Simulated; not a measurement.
# GeH4···AlH7O3Si2: what the fields show

Input

```
crystal:
  periodic: [false, false, false]
  atoms:
    - {symbol: Ge, position_ang: [-1.890056, -0.278323, -1.857153]}
    - {symbol: H, position_ang: [-1.902288, 0.862194, -2.872711]}
    - {symbol: H, position_ang: [1.381099, 1.422003, -2.241399]}
    - {symbol: O, position_ang: [1.207952, 0.557911, -1.871944]}
    - {symbol: Al, position_ang: [0.758202, 0.361863, -0.246648]}
    - {symbol: O, position_ang: [0.620622, 1.705182, 0.758278]}
    - {symbol: Si, position_ang: [0.349678, 2.568411, 2.103124]}
    - {symbol: O, position_ang: [0.870107, -1.177641, 0.416408]}
    - {symbol: Si, position_ang: [0.872693, -2.786825, 0.587874]}
    - {symbol: H, position_ang: [-1.253770, 0.283029, -0.540947]}
    - {symbol: H, position_ang: [-3.309965, -0.672843, -1.434925]}
    - {symbol: H, position_ang: [-1.082598, -1.485305, -2.322236]}
    - {symbol: H, position_ang: [0.844117, 3.958542, 1.915038]}
    - {symbol: H, position_ang: [-1.108963, 2.622427, 2.399081]}
    - {symbol: H, position_ang: [1.046494, 1.969846, 3.273978]}
    - {symbol: H, position_ang: [-0.408269, -3.359111, 0.082929]}
    - {symbol: H, position_ang: [1.992289, -3.404385, -0.172360]}
    - {symbol: H, position_ang: [1.012860, -3.146875, 2.023617]}
basis:
  gaussian: {orbitals: def2-TZVPP}
hamiltonian: {xc: pbe0, dispersion: d4}
output: {orbitals: {seedname: orbitals}}
```

Launched as:

```sh
dft run in.yaml --threads 4 --pin off --events-out ev --progress --plain --max-ram 66560MiB --backend cuda --devices 0, --max-vram 37GiB
```

The reactant side of a reaction path; geometry: PBE0-D4/def2-TZVP.

Computed with RKS PBE0-D4/def2-TZVPP.

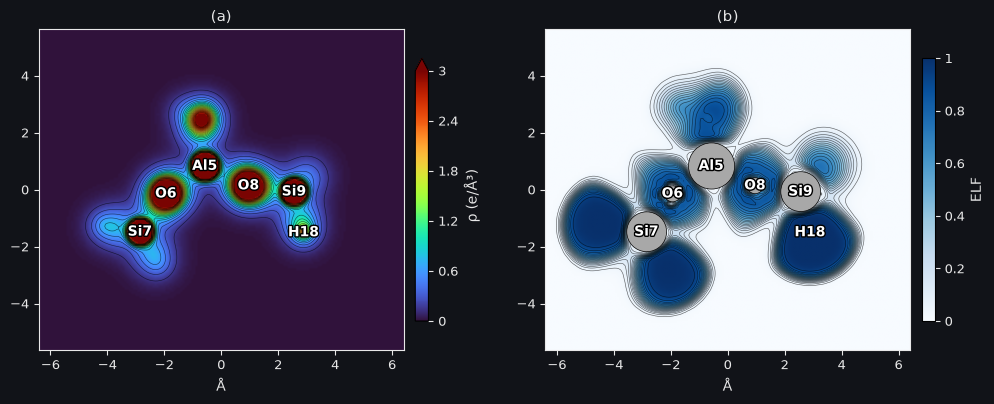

Figure 1. (a) electron density; (b) electron localisation function on the plane of atoms O6, Al5 and O8. Grey discs cover the atomic cores in the ELF map.

Question: Read the bonding off the picture.

Answer: Atoms in the plane: Al, O, Si and H.
Si–O (1.62 Å): ρ is about 1.2 e/Å³ halfway; the ELF peaks at about 0.85 between the atoms: a polar covalent bond.
Al–O (1.68 Å): the density is about 0.9 e/Å³ at the midpoint; the ELF peaks at about 0.85 in the valence shell of O, 0.6 Å from its nucleus, and is about 0.40 at the midpoint.
Si–H (1.49 Å): ρ at the midpoint is about 0.83 e/Å³; the ELF climbs to about 1 towards the hydrogen, as it does in any bond to H.
The ELF also peaks beside O8, O6 and O4, away from the bonds: lone-pair regions.

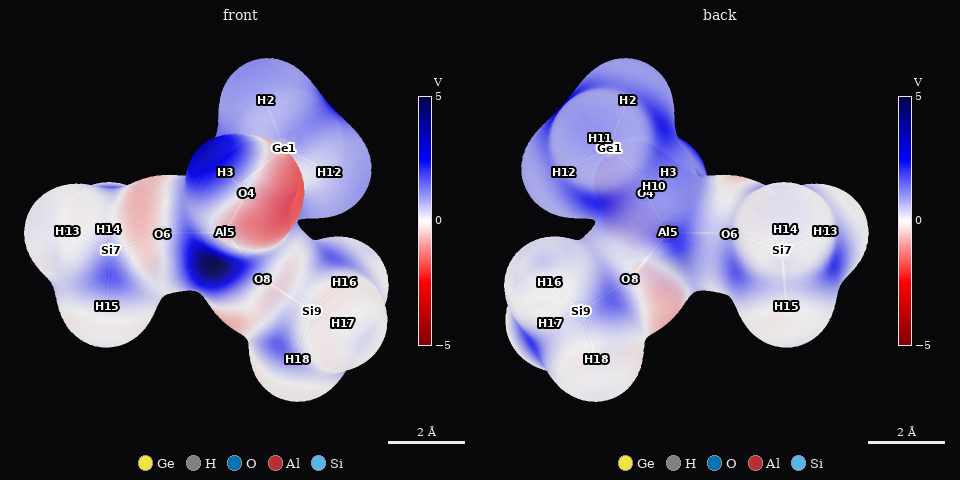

Figure 2. The electrostatic potential painted on the density surface at 0.004 e/bohr³, seen from the front and from behind; the colour scale runs from red (negative) to blue (positive).

Question: Which sites attract a positive test charge, and which a negative one?

Answer: A positive charge is drawn to the negative regions and a negative charge to the positive ones. The most negative region (about −1.6 V) lies over O4, the most positive (about +4.4 V) over Al5. O4 is a likely acceptor of a hydrogen bond.

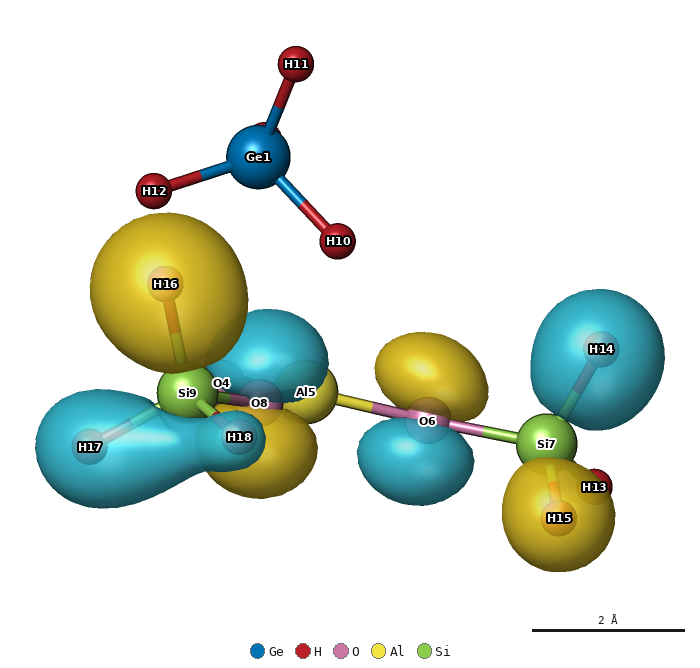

Figure 3. The HOMO−1 at ±0.1 Å⁻³ᐟ² (yellow and cyan are the two phases), seen at an oblique angle.

Question: What is the character of this orbital?

Answer: By Hirshfeld shares it lies mainly on O8 (about 20 %), Si9 (about 15 %), H16 (about 15 %), O6 (about 15 %), Si7 (about 10 %) and H14 (about 10 %). Its energy is −8.59 eV.

The PBE0-D4/def2-TZVPP run behind this (18 atoms in its input) took 2.8 s (wall time) on one NVIDIA H100 GPU, with 4 threads of AMD EPYC 7R13. The host and GPU were shared with other jobs. The program was a development build.
